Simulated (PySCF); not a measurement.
**C5H8AlClO: density, localisation and related maps**

The calculation's input:

```
{"job": {"kind": "uv", "xc": "CAM-B3LYP", "basis": "def2-SVPD", "nstates": 8, "ntriplets": 3}, "charge": 0, "multiplicity": 1}
C      3.268262    -0.992803    -0.274481
O      2.062854    -0.506319     0.231473
Al     0.689543     0.151605     0.855840
C     -0.923511     0.482504    -0.346017
C     -2.215353     1.338991    -0.173364
C     -2.711662     0.280123     0.780892
C     -1.621515    -0.453503     0.580775
Cl    -0.779990    -1.749213     1.326995
H      3.633515    -0.333580    -1.065173
H      4.015936    -1.035200     0.520513
H      3.128819    -1.996480    -0.684045
H      0.710207     0.761884     2.254480
H     -0.819345     0.088062    -1.366794
H     -2.053307     2.302851     0.303886
H     -2.801682     1.468684    -1.081286
H     -3.590371     0.201336     1.392378
```

Command:

```sh
OMP_NUM_THREADS=1 python probes_run.py task.json out
```

Geometry: GFN2-xTB.

The calculation used CAM-B3LYP/def2-SVPD, SCF density, gas phase in PySCF 2.14.0.

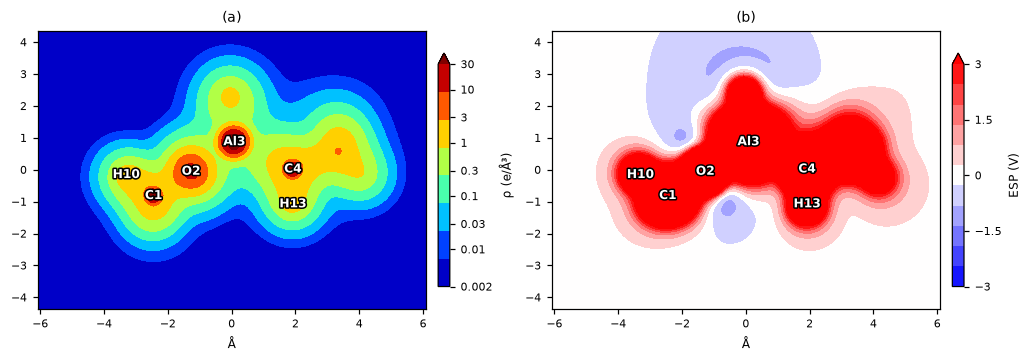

Figure 1. (a) electron density; (b) electrostatic potential on the plane of atoms O2, Al3 and C4.

### What do the fields say about this system?

Atoms in the plane: C, O, Al and H. C–O (1.39 Å): the density is about 2.1 e/Å³ at the midpoint, with its minimum of 1.7 e/Å³ about 0.5 Å from C. Al–O (1.65 Å): ρ at the midpoint is about 0.86 e/Å³. C–Al (2.04 Å): ρ is about 0.61 e/Å³ halfway. C–H (1.09 Å): the density is about 2 e/Å³ at the midpoint. In this plane, outside the dense part of the molecule, the potential is most negative (−1.0 V) near O2.

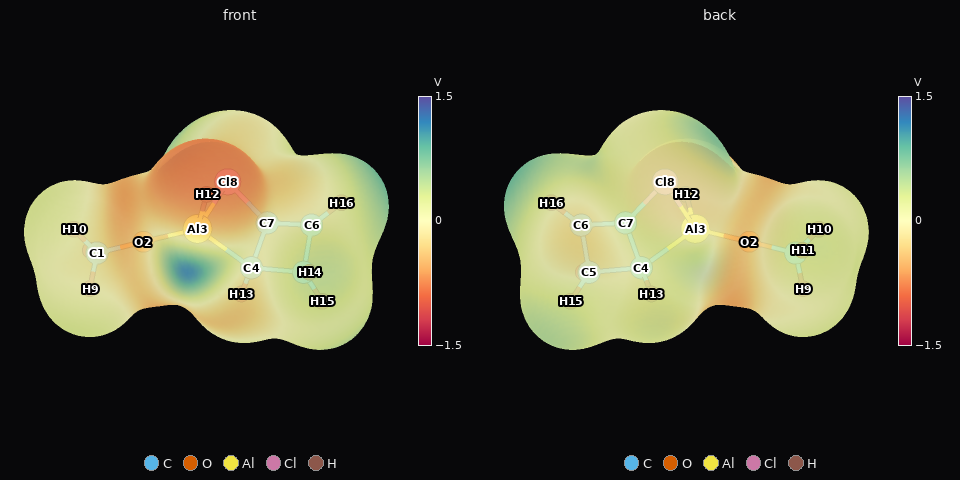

Figure 2. The electrostatic potential painted on the density surface at 0.001 e/bohr³, seen from the front and from behind; red is negative and blue positive.

### Which sites attract a positive test charge, and which a negative one?

A positive charge is drawn to the negative regions and a negative charge to the positive ones. The most negative region (about −0.8 V) lies over H12, the most positive (about +1.0 V) over Al3.

### How polar is the molecule by this calculation?

Its dipole moment is 1.32 D.

Cost: the TDDFT CAM-B3LYP/def2-SVPD run behind this (16 atoms in its input) took 2.2 min on one thread of Arm Neoverse N1, with a peak memory of 1 GiB. The host was shared with other jobs, which can slow a run.
